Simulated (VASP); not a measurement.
As: workfunction calculation

As (2 atoms in the cell), computed with Kohn-Sham DFT of a periodic cell, PBEsol, VASP PAW PBE potentials, recommended (VASP 6.6.1).

The run did not end well.

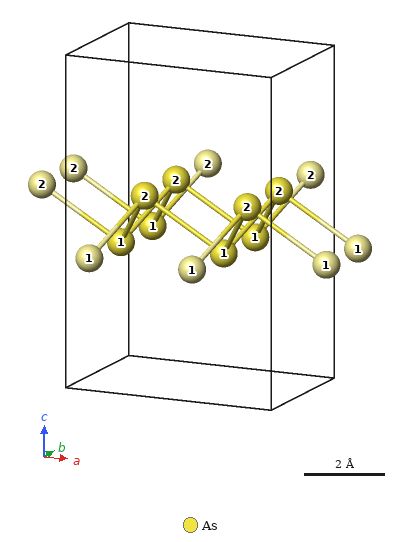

Fig. 1: The input geometry (ball-and-stick view of the 2 × 2 repeat of the cell, with the vacuum cut short, seen slightly off an axis; neighbours outside the cell are drawn fainter; atoms are numbered from 1 in the order of the input). Near neighbours in the crystal (not all of them lie inside the picture): As has 3 As at 2.47 Å.

INCAR
```
  PREC = Accurate
  ENCUT = 520
  EDIFF = 1E-7
  ISMEAR = 0
  SIGMA = 0.03
  LREAL = False
  LASPH = True
  NELM = 80
  ALGO = Normal
  ISIF = 2
  LWAVE = False
  LCHARG = True
  LDIPOL = True
  IDIPOL = 3
  DIPOL = 0.5 0.5 0.500
  GGA = PS
  LELF = True
  LVHAR = True
  LVACPOTAV = True
  KPAR = 4
```

KPOINTS
```
regular mesh
0
Gamma
  12 12 1
```

POSCAR
```
As                                      
1.0
    3.5228720160      0.0000000000      0.0000000000
   -1.7614360080      3.0508966568      0.0000000000
    0.0000000000      0.0000000000     17.4000000000
  As            
     2
Direct
     0.3333330000000032    0.6666669999999968    0.4596895322004811
     0.6666669999999968    0.3333330000000032    0.5403104677995191
```

Run on 4 threads of Intel Xeon (Sapphire Rapids), 192 GiB of memory available, shared host.

Launched with:
```bash
cat potpaw_PBE.64/As/POTCAR > POTCAR
mpirun -np 4 vasp_std > vasp.out
```

OSZICAR
```
N       E                     dE             d eps       ncg     rms          rms(c)
DAV:   1     0.619979549169E+02    0.61998E+02   -0.31999E+03   342   0.756E+02
DAV:   2    -0.487533045319E+01   -0.66873E+02   -0.62245E+02   550   0.108E+02
DAV:   3    -0.100509154061E+02   -0.51756E+01   -0.51506E+01   485   0.443E+01
DAV:   4    -0.100986669072E+02   -0.47752E-01   -0.47747E-01   504   0.481E+00
DAV:   5    -0.100988587979E+02   -0.19189E-03   -0.19189E-03   524   0.293E-01    0.348E+00
DAV:   6    -0.100411450756E+02    0.57714E-01   -0.30460E-02   437   0.966E-01    0.204E+00
DAV:   7    -0.100093496402E+02    0.31795E-01   -0.58688E-02   466   0.138E+00    0.116E-01
DAV:   8    -0.100093102454E+02    0.39395E-04   -0.13698E-03   485   0.252E-01    0.284E-02
DAV:   9    -0.100092039632E+02    0.10628E-03   -0.12877E-04   561   0.647E-02    0.213E-02
DAV:  10    -0.100091253190E+02    0.78644E-04   -0.32058E-04   488   0.801E-02    0.139E-02
DAV:  11    -0.100092048698E+02   -0.79551E-04   -0.82397E-06   355   0.188E-02    0.670E-03
DAV:  12    -0.100093161646E+02   -0.11129E-03   -0.27432E-05   432   0.261E-02    0.264E-03
DAV:  13    -0.100093415576E+02   -0.25393E-04   -0.49045E-06   513   0.116E-02    0.152E-03
DAV:  14    -0.100093554038E+02   -0.13846E-04   -0.35163E-06   500   0.600E-03    0.159E-03
DAV:  15    -0.100093775682E+02   -0.22164E-04   -0.95971E-07   456   0.345E-03    0.102E-03
DAV:  16    -0.100093942329E+02   -0.16665E-04   -0.16793E-06   426   0.349E-03    0.259E-04
DAV:  17    -0.100093971083E+02   -0.28754E-05   -0.14863E-07   525   0.119E-03    0.174E-04
DAV:  18    -0.100093981624E+02   -0.10542E-05   -0.67685E-08   462   0.651E-04    0.441E-05
DAV:  19    -0.100093983346E+02   -0.17211E-06   -0.71866E-09   413   0.236E-04    0.370E-05
DAV:  20    -0.100093983446E+02   -0.10012E-07   -0.80074E-11   268   0.546E-05
   1 F= -.10009398E+02 E0= -.10009398E+02  d E =-.323792E-21
```

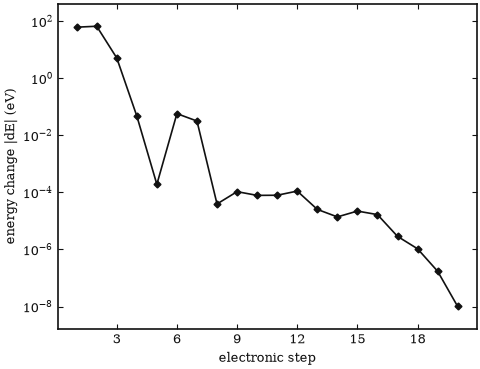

Fig. 2: Convergence of the self-consistent field: energy change |dE| against the electronic step. It takes 20 electronic steps. The density is held fixed in the first few steps, and dE rises again when its update begins.

Parts of OUTCAR
```
PREC = Accurate
   ENCUT = 520
   EDIFF = 1E-7
   ISMEAR = 0
   LREAL = False
   LASPH = True
   NELM = 80
   ISIF = 2
   GGA = PS

 ion  position               nearest neighbor table
   1  0.333  0.667  0.460-   2 2.47   2 2.47   2 2.47
   2  0.667  0.333  0.540-   1 2.47   1 2.47   1 2.47

  LATTYP: Found a hexagonal cell.
 ALAT       =     3.5228720160
 C/A-ratio  =     4.9391518968

  Lattice vectors:

 A1 = (   3.5228720160,   0.0000000000,   0.0000000000)
 A2 = (  -1.7614360080,   3.0508966568,   0.0000000000)
 A3 = (   0.0000000000,   0.0000000000,  17.4000000000)

Analysis of symmetry for initial positions (statically):
=====================================================================
 Subroutine PRICEL returns:
 Original cell was already a primitive cell.

 Routine SETGRP: Setting up the symmetry group for a
 hexagonal supercell.

 Subroutine GETGRP returns: Found 12 space group operations
 (whereof 12 operations were pure point group operations)
 out of a pool of 24 trial point group operations.

The static configuration has the point symmetry D_3d.

Analysis of symmetry for dynamics (positions and initial velocities):
=====================================================================
 Subroutine PRICEL returns:
 Original cell was already a primitive cell.

 Routine SETGRP: Setting up the symmetry group for a
 hexagonal supercell.

 Subroutine GETGRP returns: Found 12 space group operations
 (whereof 12 operations were pure point group operations)
 out of a pool of 24 trial point group operations.

The dynamic configuration has the point symmetry D_3d.

 Subroutine INISYM returns: Found 12 space group operations
 (whereof 12 operations are pure point group operations),
 and found     1 'primitive' translations

----------------------------------------------------------------------------------------

                                     Primitive cell

  volume of cell :     187.0138

  direct lattice vectors                    reciprocal lattice vectors
     3.522872016  0.000000000  0.000000000     0.283859304  0.163886246  0.000000000
    -1.761436008  3.050896657  0.000000000     0.000000000  0.327772492  0.000000000
     0.000000000  0.000000000 17.400000000     0.000000000  0.000000000  0.057471264

  length of vectors
     3.522872016  3.522872013 17.400000000     0.327772492  0.327772492  0.057471264

  position of ions in fractional coordinates (direct lattice)
     0.333333000  0.666667000  0.459689532
     0.666667000  0.333333000  0.540310468

  ion indices of the primitive-cell ions
   primitive index   ion index
                 1           1
                 2           2

----------------------------------------------------------------------------------------

 KPOINTS: regular mesh

Automatic generation of k-mesh.
 Grid dimensions read from file:
 generate k-points for:   12   12    1

 Generating k-lattice:

  Cartesian coordinates                     Fractional coordinates (reciprocal lattice)
     0.023654942  0.013657187  0.000000000     0.083333333  0.000000000  0.000000000
     0.000000000  0.027314374  0.000000000     0.000000000  0.083333333  0.000000000
     0.000000000  0.000000000  0.057471264     0.000000000  0.000000000  1.000000000

  Length of vectors
     0.027314374  0.027314374  0.057471264

  Shift w.r.t. Gamma in fractional coordinates (k-lattice)
     0.000000000  0.000000000  0.000000000

 Subroutine IBZKPT returns following result:
 ===========================================

 Found     19 irreducible k-points:

 Following reciprocal coordinates:
            Coordinates               Weight
  0.000000  0.000000  0.000000      1.000000
  0.083333  0.000000  0.000000      6.000000
  0.166667  0.000000  0.000000      6.000000
  0.250000  0.000000  0.000000      6.000000
  0.333333  0.000000  0.000000      6.000000
  0.416667  0.000000  0.000000      6.000000
  0.500000  0.000000  0.000000      3.000000
  0.083333  0.083333  0.000000      6.000000
  0.166667  0.083333  0.000000     12.000000
  0.250000  0.083333  0.000000     12.000000
  0.333333  0.083333  0.000000     12.000000
  0.416667  0.083333  0.000000     12.000000
  0.166667  0.166667  0.000000      6.000000
  0.250000  0.166667  0.000000     12.000000
  0.333333  0.166667  0.000000     12.000000
  0.416667  0.166667  0.000000      6.000000
  0.250000  0.250000  0.000000      6.000000
  0.333333  0.250000  0.000000     12.000000
  0.333333  0.333333  0.000000      2.000000
   k-points           NKPTS =     19   k-points in BZ     NKDIM =     19   number of bands    NBANDS=      9
   number of dos      NEDOS =    301   number of ions     NIONS =      2
   total plane-waves  NPLWV = 109760
   dimension x,y,z NGX =    28 NGY =   28 NGZ =  140
   dimension x,y,z NGXF=    56 NGYF=   56 NGZF=  280
   ions per type =               2
   NGX,Y,Z   is equivalent  to a cutoff of  13.21, 13.21, 13.38 a.u.
   NGXF,Y,Z  is equivalent  to a cutoff of  26.43, 26.43, 26.75 a.u.
 SYSTEM =  unknown system
   PREC   = accura    normal or accurate (medium, high low for compatibility)
   ISTART =      0    job   : 0-new  1-cont  2-samecut
   ICHARG =      2    charge: 1-file 2-atom 10-const
   ISPIN  =      1    spin polarized calculation?
   LNONCOLLINEAR =      F non collinear calculations
   LSORBIT =      F    spin-orbit coupling
   LASPH  =      T    aspherical Exc in radial PAW
   ENCUT  =  520.0 eV  38.22 Ry    6.18 a.u.   6.55  6.55 32.35*2*pi/ulx,y,z
   NELM   =     80;   NELMIN=  2; NELMDL= -5     # of ELM steps
   EDIFF  = 0.1E-06   stopping-criterion for ELM
   LREAL  =      F    real-space projection
   EDIFFG = 0.1E-05   stopping-criterion for IOM
   NSW    =      0    number of steps for IOM
   IBRION =     -1    ionic relax: 0-MD 1-quasi-New 2-CG
   NFREE  =      0    steps in history (QN), initial steepest desc. (CG)
   ISIF   =      2    stress and relaxation
   ISYM   =      2    0-nonsym 1-usesym 2-fastsym
   POTIM  = 0.5000    time-step for ionic-motion
   TEBEG  =    0.0;   TEEND  =   0.0 temperature during run
   PSTRESS=    0.0 pullay stress
   NELECT =      10.0000    total number of electrons
   NUPDOWN=      -1.0000    fix difference up-down
   EMIN   =  10.00;   EMAX   =-10.00  energy-range for DOS
   EFERMI =   0.00;   METHOD = LEGACY
   ISMEAR =     0;   SIGMA  =   0.03  broadening in eV -4-tet -1-fermi 0-gaus
   EFERMI_NEDOS =   21; number of points for ismear=-14 and -15
   IALGO  =     38    algorithm
   IMIX   =      4    mixing-type and parameters
     AMIX     =   0.40;   BMIX     =  1.00
     AMIX_MAG =   1.60;   BMIX_MAG =  1.00
  volume/ion in A,a.u.               =      93.51       631.02
  Fermi-wavevector in a.u.,A,eV,Ry     =   0.616761  1.165509  5.175578  0.380394
  Thomas-Fermi vector in A             =   1.674605
   LORBIT       =      0    0 simple, 1 ext, 2 COOP (PROOUT), +10 PAW based schemes
   GGA     = PS    functional components
   LHFCALC =     F    Hartree Fock is set to
   AEXX    =    0.0000 exact exchange contribution
   IVDW    =     0    specifies the selected vdW correction
   LEPSILON=     F    determine dielectric tensor
   LRPA    =     F    only Hartree local field effects (RPA)
 non-spin polarized calculation
 Gauss-broadening in eV      SIGMA  =   0.03
  energy-cutoff  :      520.00
  volume of cell :      187.01
 maximum number of plane-waves:      5081
 NGX is ok and might be reduce to    28
   NGX = 13   NGY = 13   NGZ = 65

 number of electron      10.0000000 magnetization

 dipolmoment           0.000000      0.000000     -0.000000 electrons x Angstroem

 Free energy of the ion-electron system (eV)
  ---------------------------------------------------
  ext. energy  EPLUGINS =         0.00000000
  ---------------------------------------------------
  free energy    TOTEN  =       -10.00939834 eV

  energy without entropy =      -10.00939834  energy(sigma->0) =      -10.00939834

 E-fermi :  -2.7685     XC(G=0):  -3.0481     alpha+bet : -2.3590

 val. band max:       -2.9608457160   @ k =   0.0000   0.0000   0.0000
 cond. band min:      -1.5752052009   @ k =   0.3333   0.0000   0.0000
 fundamental gap:      1.3856405152
 Fermi energy:        -2.7684806008

 k-point     1 :       0.0000    0.0000    0.0000
  band No.  band energies     occupation
      1     -16.9909      2.00000
      2     -10.4542      2.00000
      3      -3.8886      2.00000
      4      -2.9609      2.00000
      5      -2.9608      2.00000
      6      -0.8379      0.00000
      7       0.5637      0.00000
      8       0.5638      0.00000
      9       1.8091      0.00000

 k-point     2 :       0.0833    0.0000    0.0000
  band No.  band energies     occupation
      1     -16.8923      2.00000
      2     -10.4243      2.00000
      3      -3.9280      2.00000
      4      -3.8327      2.00000
      5      -3.1913      2.00000
      6      -0.2593      0.00000
      7       0.4834      0.00000
      8       0.7930      0.00000
      9       1.9629      0.00000

 k-point     3 :       0.1667    0.0000    0.0000
  band No.  band energies     occupation
      1     -16.5991      2.00000
      2     -10.3814      2.00000
      3      -5.3888      2.00000
      4      -3.6998      2.00000
      5      -3.6947      2.00000
      6      -0.7638      0.00000
      7       1.2260      0.00000
      8       1.2331      0.00000
      9       2.2984      0.00000

 k-point     4 :       0.2500    0.0000    0.0000
  band No.  band energies     occupation
      1     -16.1210      2.00000
      2     -10.5017      2.00000
      3      -6.5370      2.00000
      4      -4.2207      2.00000
      5      -3.6438      2.00000
      6      -1.4020      0.00000
      7       1.3244      0.00000
      8       1.5100      0.00000
      9       2.6390      0.00000

 k-point     5 :       0.3333    0.0000    0.0000
  band No.  band energies     occupation
      1     -15.4841      2.00000
      2     -11.0364      2.00000
      3      -7.0104      2.00000
      4      -4.6449      2.00000
      5      -3.9508      2.00000
      6      -1.5752      0.00000
      7       0.7055      0.00000
      8       1.5766      0.00000
      9       3.3427      0.00000

 [... the levels of 13 k-points are left out ...]

 k-point    19 :       0.3333    0.3333    0.0000
  band No.  band energies     occupation
      1     -13.1698      2.00000
      2     -13.1697      2.00000
      3      -7.7742      2.00000
      4      -5.2313      2.00000
      5      -5.2313      2.00000
      6      -1.3300      0.00000
      7       1.4900      0.00000
      8       1.4900      0.00000
      9       4.9947      0.00000

------------------------ aborting loop because EDIFF is reached ----------------------------------------

  FORCE on cell =-STRESS in cart. coord.  units (eV):
  Direction    XX          YY          ZZ          XY          YZ          ZX
  --------------------------------------------------------------------------------------
  -------------------------------------------------------------------------------------
  Total        0.3404563      0.3404563      0.0226953      0.0000000      0.0000000     -0.0000000
  in kB        2.9167440      2.9167440      0.1944347      0.0000000      0.0000000     -0.0000000
  external PRESSURE =       2.0093076 kB  Pullay stress =       0.0000000 kB

 VOLUME and BASIS-vectors are now :
 -----------------------------------------------------------------------------
  energy-cutoff  :      520.00
  volume of cell :      187.01
      direct lattice vectors                 reciprocal lattice vectors
     3.522872016  0.000000000  0.000000000     0.283859304  0.163886246  0.000000000
    -1.761436008  3.050896657  0.000000000     0.000000000  0.327772492  0.000000000
     0.000000000  0.000000000 17.400000000     0.000000000  0.000000000  0.057471264

 POSITION                                       TOTAL-FORCE (eV/Angst)
 -----------------------------------------------------------------------------------
     -0.00000      2.03393      7.99860         0.000000      0.000000     -0.017167
      1.76144      1.01696      9.40140        -0.000000     -0.000000      0.017167
 -----------------------------------------------------------------------------------
    total drift:                               -0.000000     -0.000000      0.000000

  FREE ENERGIE OF THE ION-ELECTRON SYSTEM (eV)
  ---------------------------------------------------
  free  energy   TOTEN  =       -10.0093983446 eV

  energy  without entropy=      -10.0093983446  energy(sigma->0) =      -10.00939834

 vacuum level on the upper side and lower side of the slab         2.242         2.242
```

Outcome

```json
{"quantity": "outcome", "value": "ended with an error"}
{"quantity": "wall time", "value": "24 s (CPU time 84 s)"}
```

Diagnosis

The run ended with an error. Further notes kept with the run: ELF: KPAR>1 not implemented, sorry. ---->  I REFUSE TO CONTINUE WITH THIS SICK JOB ... BYE!!! <----.
